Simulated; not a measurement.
# In₂Te₂ monolayer: electron bands in an electric field

In₂Te₂ monolayer, with a = 4.313 Å in the plane. Computed with PBE (a plane-wave cutoff of 420 eV and 12 × 12 × 1 k-points). The field stands at right angles to the layer. Each panel has its zero at its own valence-band top.

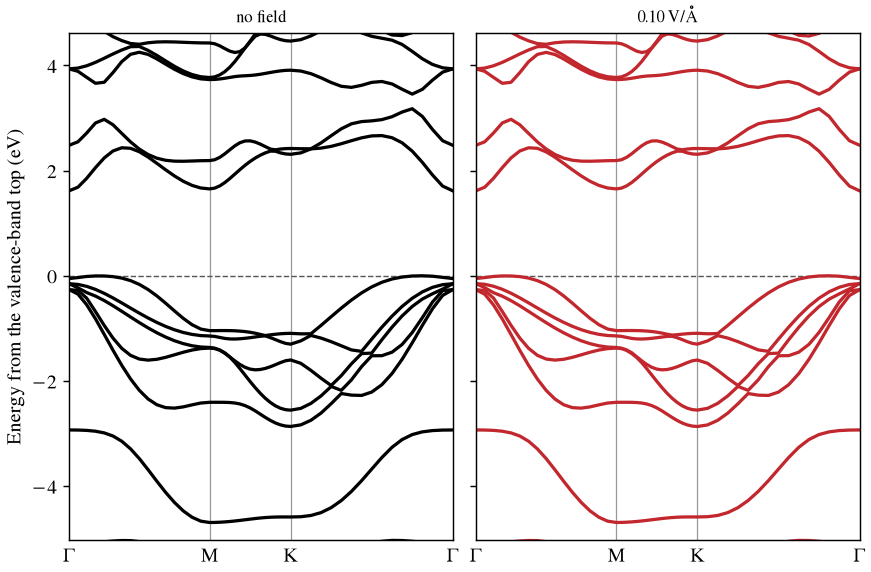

| field | gap on the path (eV) | smallest vertical gap (eV) | valence top | conduction bottom |
| --- | --- | --- | --- | --- |
| no field | 1.62 | 1.67 | between Γ and K (about 19 % of the way from Γ) | Γ |
| 0.10 V/Å | 1.62 | 1.67 | between Γ and K (about 19 % of the way from Γ) | Γ |

The gap on this path changes by less than 0.01 eV. PBE as a rule gives too small a gap, so the measured one is probably larger. Spin–orbit coupling is left out.

Wall times of the underlying runs (PBE-D3(BJ), InTe, 4 atoms, k-mesh 12×12×1, cutoff 420 eV), all on 2 threads of Arm Neoverse V1, shared host:

| run | wall time |
| --- | --- |
| SCF, bands and DOS | 30 s |
| SCF and bands | 31 s |
